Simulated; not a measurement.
A series of calculations on MoHClF5

## 1. Relaxation

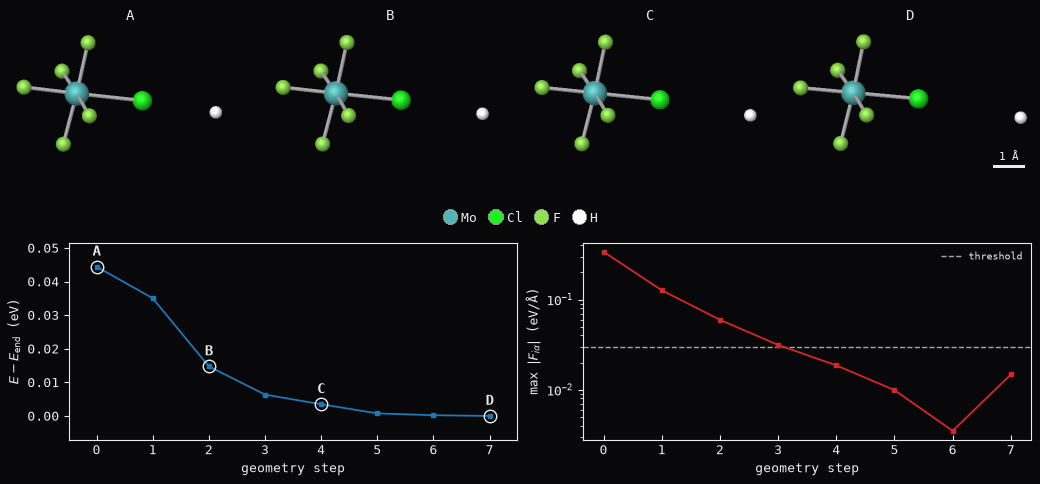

Frames of a relaxation of MoHClF₅ (multiplicity 2), marked on the history of the run. Style: ball-and-stick. Shown at a tilt.

The run was meant to prepare an end point of a later path (reaction) calculation, from a guessed geometry; whether the relaxed structure still is that end point isn't judged here.

Method: UKS PBE/def2-SVP. (collinear spin; force threshold 0.03 eV/Å; at most 50 steps)

Q: What happens along the run?

A: The atom that moves furthest after the best rigid fit is the H atom (0.87 Å). By element the largest moves are H 0.87 Å, F 0.15 Å, Cl 0.15 Å, Mo 0.12 Å. Some distances before and after: Cl–Mo 2.304 → 2.287 Å. After 7 geometry steps the energy has fallen by 0.044 eV. The largest force component goes from 0.34 to 0.015 eV/Å. From step 0 to 2: the H atom moves most (0.24 Å), energy −0.030 eV. From step 2 to 4: the H atom moves most (0.27 Å), energy −0.011 eV. From step 4 to 7: the H atom moves most (0.36 Å), energy −0.003 eV.

| step | E − E(0), eV | largest force component, eV/Å |
| --- | --- | --- |
| 0 | 0.0000 | 0.3395 |
| 1 | -0.0094 | 0.1269 |
| 2 | -0.0297 | 0.0597 |
| 3 | -0.0381 | 0.0314 |
| 4 | -0.0410 | 0.0186 |
| 5 | -0.0437 | 0.0099 |
| 6 | -0.0442 | 0.0035 |
| 7 | -0.0444 | 0.0148 |

Limits of the set-up: the start holds two separate molecules, 2.6 Å apart at their closest, whose relative position is a soft coordinate and is computed without a dispersion correction.

## 2. Relaxation

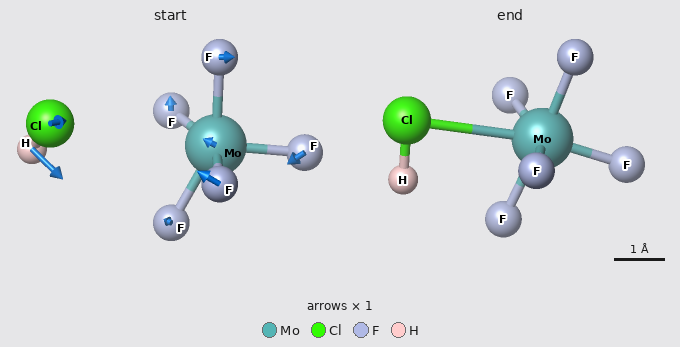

The structure of MoHClF$_{5}$ (multiplicity 2) before (left) and after (right) a relaxation, at one scale. The blue arrows give the displacements, at their true length.

The picture is a ball-and-stick view, seen at a tilt.

The run was meant to prepare an end point of a later path (reaction) calculation, from a guessed geometry; whether the relaxed structure still is that end point isn't judged here.

Method: UKS PBE/def2-SVP. Set-up: collinear spin; force threshold 0.03 eV/Å; at most 50 steps.

**What changed between the two?**

The atom that moves furthest after the best rigid fit is the H atom (0.92 Å). Largest moves by element: H 0.92 Å, F 0.54 Å, Cl 0.48 Å, Mo 0.30 Å. Near-neighbour distances that change, for instance: Cl–Mo 3.502 → 2.816 Å, F–Mo 1.866 → 1.908 Å, F–Mo 1.866 → 1.833 Å, Cl–H 1.339 → 1.309 Å. New bonds form, among them: Cl–Mo (3.50 → 2.82 Å). Among the angles between lasting bonds that change: F–Mo–F 153.7° → 176.2°, F–Mo–F 110.6° → 92.6°, F–Mo–F 95.4° → 102.6°. The energy falls by 30.1 kJ/mol in 16 accepted moves (20 points after the start). Largest force component: 0.78 eV/Å at the start, 0.022 eV/Å at the end. The line search rejected the trial steps at points 6, 10, 16, 18 of the run, counted from 0.

Limits of the set-up: the start holds two separate molecules, 3.2 Å apart at their closest, whose relative position is a soft coordinate and is computed without a dispersion correction.

## 3. Path

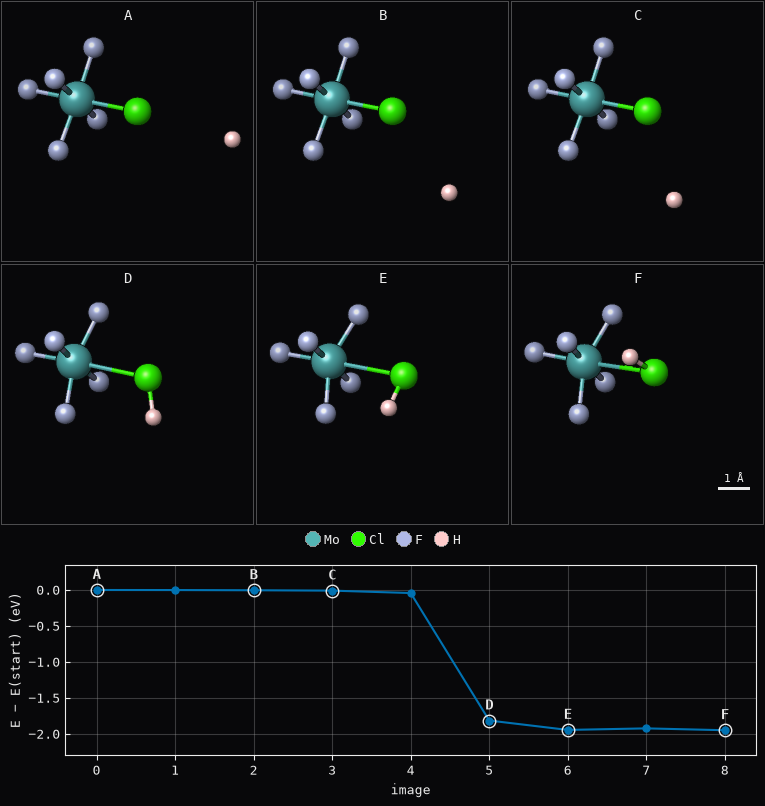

NEB run on MoHClF5 (multiplicity 2), made up at the start of MoClF5 and H. Images are numbered from 0 (start) to 8 (end). Frames A to F are images 0, 2, 3, 5, 6, 8. Style: ball-and-stick. Shown at a tilt.

Level of theory: UKS PBE/def2-SVP. Set-up: 7 movable images; climbing image; force threshold 0.05 eV/Å; iteration limit 60; starting path through a guess of the saddle point.

### Read off the barrier and say what moves.

Forming: Cl–H (3.59 → 1.31 Å). No barrier shows: the energy is highest at the start, and the end lies 1.95 eV below the start. The band converged in 30 iterations. The largest component of the band force went from 12 to 0.045 eV/Å.

Limits of the set-up: the start holds two separate molecules, 3.6 Å apart at their closest, whose relative position is a soft coordinate and is computed without a dispersion correction.

Wall-clock times with 8 atoms in the input: PBE/def2-SVP relaxation (2 runs), 41 to 81 s each; PBE/def2-SVP path search, 13 min. They ran on 4 threads of Arm Neoverse V1. Launch command: `dft run input.yaml --threads 4 --pin off --max-ram 5120MiB --backend cpu --events-out ev --progress --plain --runs-dir out`. Each time covers all that its run computed. The hosts were shared with other jobs. The program was a development build.
